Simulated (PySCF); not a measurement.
Consider C$_{4}$H$_{3}$NiO$_{3}$ (charge −1).

The calculation's input:

```
{"job": {"kind": "uv", "xc": "CAM-B3LYP", "basis": "def2-SVPD", "ip": false, "nstates": 15}, "charge": -1, "multiplicity": 1}
Ni     0.011934    -0.000815    -0.612604
C      0.012927    -0.028423     1.419174
H     -1.015550     0.004389     1.821347
H      0.560806     0.836193     1.834702
H      0.492893    -0.945070     1.806575
C      1.738006    -0.005404    -0.969719
O      2.890904    -0.008124    -1.087362
C     -0.844950     1.499746    -0.957369
O     -1.417504     2.499823    -1.078648
C     -0.869381    -1.476774    -0.997032
O     -1.462014    -2.461043    -1.148164
```

Run with:

```sh
OMP_NUM_THREADS=1 python probes_run.py task.json out
```

Geometry: PBE0-D3(BJ)/def2-SVP.

These are results of PySCF, CAM-B3LYP/def2-SVPD, SCF density, gas phase, not measurements.

### What will maps of the electron density and electron localisation function show?

C–O (1.16 Å): ρ at the midpoint is about 3.8 e/Å³; the ELF peaks at about 0.90 between the atoms (a short, multiple covalent bond).
C–Ni (1.76 Å): the density is about 1 e/Å³ at the midpoint; the ELF peaks at about 0.90 in the valence shell of C, 0.6 Å from its nucleus, and is about 0.20 at the midpoint.

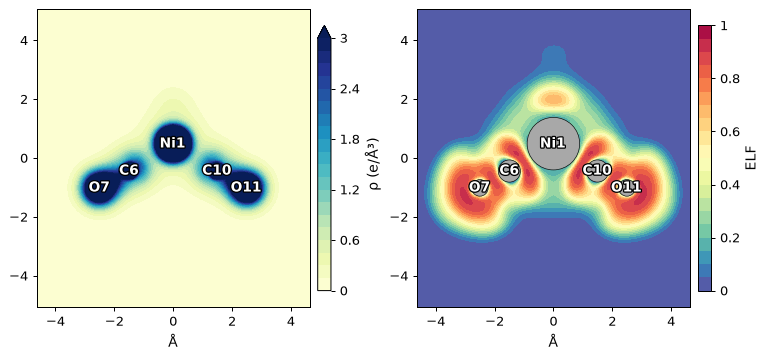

Computed electron density and electron localisation function on the plane of atoms C6, Ni1 and C10, in this order. Grey discs cover the atomic cores in the ELF map. 

The TDDFT CAM-B3LYP/def2-SVPD run behind this (11 atoms in its input) took 62 s (wall time) on one thread of Arm Neoverse V2, with a peak memory of 0.99 GiB. The host was shared with other jobs, which can slow a run.
